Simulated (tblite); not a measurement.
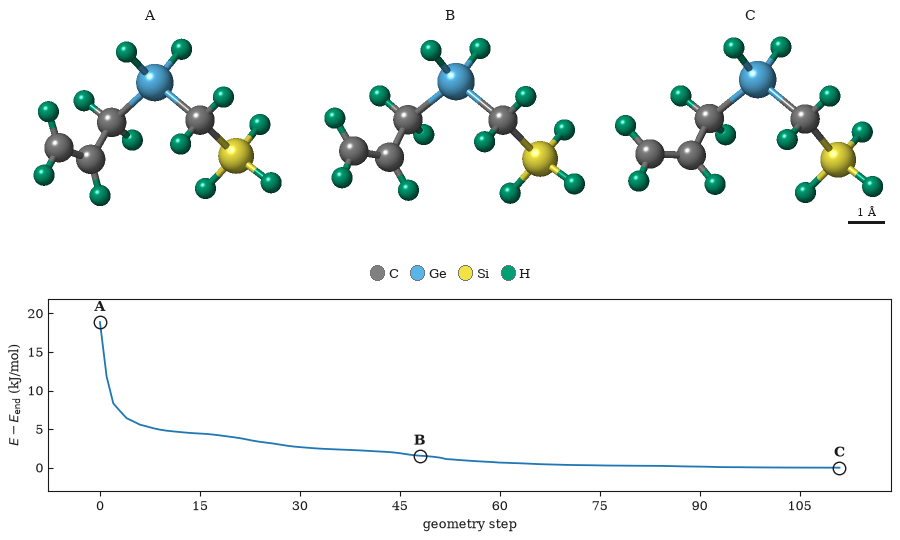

Frames of a relaxation of C4H12GeSi, marked on the history of the run. Style: ball-and-stick. Shown face on.

All numbers below come from GFN2-xTB geometry optimisation, gas phase in tblite 0.8.0. 

**Describe the path.**

After 111 geometry steps the energy has fallen by 18.9 kJ/mol. The atom that moves furthest after the best rigid fit is an H atom (0.92 Å). Largest moves by element: H 0.92 Å, C 0.37 Å, Si 0.13 Å, Ge 0.12 Å. Some distances before and after: C–Ge 1.942 → 1.992 Å, Ge–H 1.556 → 1.513 Å, C–C 1.353 → 1.321 Å, C–H 1.119 → 1.091 Å. Bond angles that change, for instance: C–C–H 120.3° → 115.3°, Ge–C–Si 109.2° → 113.6°, C–C–C 120.7° → 124.8°. Among other motions, groups turn about C–C by about 35°. From step 0 to 48: an H atom moves most (0.48 Å), energy −17.3 kJ/mol. From step 48 to 111: an H atom moves most (0.45 Å), energy −1.55 kJ/mol.

| step | E − E(0), kJ/mol |
| --- | --- |
| 0 | 0.00 |
| 1 | -7.05 |
| 2 | -10.53 |
| 3 | -11.53 |
| 4 | -12.46 |
| 5 | -12.87 |
| 6 | -13.30 |
| 7 | -13.52 |
| 8 | -13.76 |
| 9 | -13.95 |
| 10 | -14.08 |
| 15 | -14.45 |
| 21 | -15.05 |
| 26 | -15.74 |
| 31 | -16.28 |
| 37 | -16.56 |
| 42 | -16.78 |
| 47 | -17.25 |
| 53 | -17.81 |
| 58 | -18.11 |
| 63 | -18.30 |
| 68 | -18.47 |
| 74 | -18.56 |
| 79 | -18.61 |
| 84 | -18.64 |
| 90 | -18.74 |
| 95 | -18.81 |
| 100 | -18.84 |
| 106 | -18.87 |
| 111 | -18.87 |

Cost: the GFN2-xTB geometry optimisation behind this (18 atoms in its input) took 0.64 s on one thread of Arm Neoverse V2, with a peak memory of 0.18 GiB. The host was shared with other jobs.
